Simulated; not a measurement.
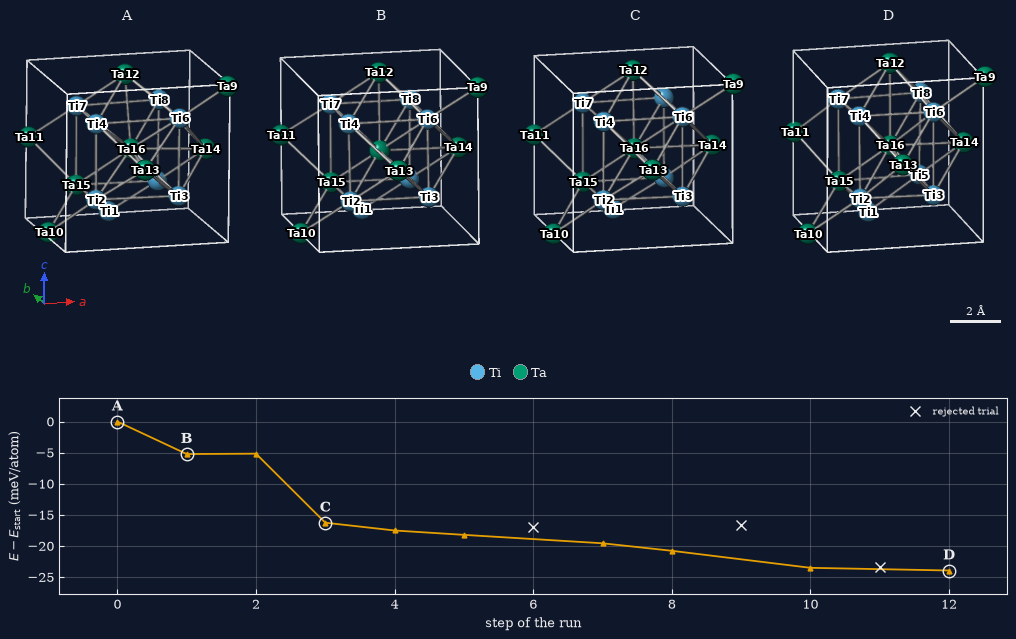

Frames of a relaxation of solid TaTi (a generated structure, set up in P1) (coarse preliminary run), marked on the history of the run. A ball-and-stick model of the cell of the calculation, seen slightly off an axis.

Case: elements placed on the bcc lattice with unlike neighbours, relaxed further on a centred mesh.

Method: DFT PBE, scalar-relativistic, plane waves, PAW.

The input:
```yaml
crystal:
  lattice:
    - [6.7178993088, -0.0425270109, 0.0315638204]
    - [-0.0425270109, 6.5273918943, -0.137342252]
    - [0.0315638204, -0.137342252, 6.5550259328]
  atoms:
    - { symbol: Ti, position: [0.5074371097, 0.9832282377, 0.0143820155] }
    - { symbol: Ti, position: [0.2467278687, 0.2489342948, 0.2624464575] }
    - { symbol: Ti, position: [0.7518799426, 0.2396349457, 0.2573416216] }
    - { symbol: Ti, position: [0.2457060336, 0.258470378, 0.7404732414] }
    - { symbol: Ti, position: [0.7497596303, 0.7567290287, 0.2418495915] }
    - { symbol: Ti, position: [0.756124853, 0.2556384152, 0.7440671142] }
    - { symbol: Ti, position: [0.2436487298, 0.7404718468, 0.7510349536] }
    - { symbol: Ti, position: [0.7512987803, 0.7474910686, 0.7573682385] }
    - { symbol: Ta, position: [0.990358027, 0.0198133641, 0.9841320348] }
    - { symbol: Ta, position: [0.0143509045, 0.4809285477, 0.0210576617] }
    - { symbol: Ta, position: [0.0106821842, 0.9817469998, 0.5170788459] }
    - { symbol: Ta, position: [0.4837127166, 0.5167899583, 0.9848602074] }
    - { symbol: Ta, position: [0.488097823, 0.011840092, 0.4862576388] }
    - { symbol: Ta, position: [0.9818204725, 0.5147295167, 0.4822413662] }
    - { symbol: Ta, position: [0.2490532137, 0.753665723, 0.2474656238] }
    - { symbol: Ta, position: [0.5164193317, 0.4874372445, 0.5177934644] }
  symmetry: { detect: false }
basis:
  ecutwfc: 420
kpoints:
  mp_grid: { grid: [3, 3, 3] }
hamiltonian:
  xc: pbe
scf:
  occupations: { method: gaussian, width: 0.1 }
  lower_state_search: "off"
output:
  forces: true
  stress: true
  eigenvalues: true
relax:
  adjacent_minimum: "off"
  f_tol: 0.04
  max_steps: 25
  cell: { stress_tol: 0.3 }
```

Launched with:
```bash
dft run input.yaml --threads 4 --pin off --max-ram 9216MiB --backend cpu --events-out ev --progress --plain --runs-dir out
```

### Describe the path.

The run was cut off at its time limit before the relaxation converged, so the last structure is only a point on the way. Over 9 accepted moves (12 points after the start) the energy falls by 23.9 meV per atom. The largest force component goes from 0.36 to 0.056 eV/Å. Pressure: −0.26 GPa at the start and −0.06 GPa at the end. The line search rejected the trial steps at points 6, 9, 11 of the run. Ta11 moves most relative to the cell: 0.27 Å roughly along [0 2 −1]. Largest moves by element: Ta 0.27 Å, Ti 0.24 Å. Cell: a 6.718 → 6.479 Å (−3.6 %), b 6.529 → 6.478 Å (−0.8 %), c 6.557 → 6.787 Å (+3.5 %), α 92.4° → 90.0°, β 89.4° → 90.0°, γ 90.7° → 86.8°. Volume −1.0 %. Among the contacts that change: Ta10–Ta12 3.586 → 3.006 Å, Ti1–Ta9 3.493 → 2.976 Å, Ta11–Ta14 3.505 → 2.994 Å, Ta11–Ta14 (another image) 3.052 → 3.500 Å. The space group (tolerance 0.01 Å) goes from P1 (No. 1) to Cm (No. 8). From step 0 to 1: Ta16 moves most (0.18 Å), volume −4.2 %, energy −5.2 meV per atom. From step 1 to 3: Ti1 moves most (0.08 Å), volume +3.0 %, energy −11.0 meV per atom. From step 3 to 12: Ta13 moves most (0.18 Å), volume +0.3 %, energy −7.7 meV per atom.

```
step  E − E(0), meV/atom  largest force component, eV/Å  pressure, GPa  volume, Å³/atom      note
   0                0.00                         0.3553          -0.26           17.956          
   1               -5.22                         0.4153           4.23           17.206          
   2               -5.16                         0.0884          -2.78           18.042          
   3              -16.25                         0.0866          -0.37           17.728          
   4              -17.50                         0.1130           0.41           17.668          
   5              -18.20                         0.1004           0.31           17.684          
   6              -17.00                         0.4687           0.54           17.763  rejected
   7              -19.56                         0.1706          -0.44           17.770          
   8              -20.76                         0.2896           0.38           17.748          
   9              -16.66                         0.2869          -2.39           18.108  rejected
  10              -23.50                         0.0652          -0.06           17.773          
  11              -23.32                         0.0711           0.03           17.782  rejected
  12              -23.93                         0.0557          -0.06           17.774
```

Timing: the PBE cell relaxation behind this (16 atoms in its input) was stopped at its time limit after 5 min of wall time on 4 threads of Arm Neoverse V1, with a peak memory of 1.2 GiB. The host was shared with other jobs. The program was a development build.
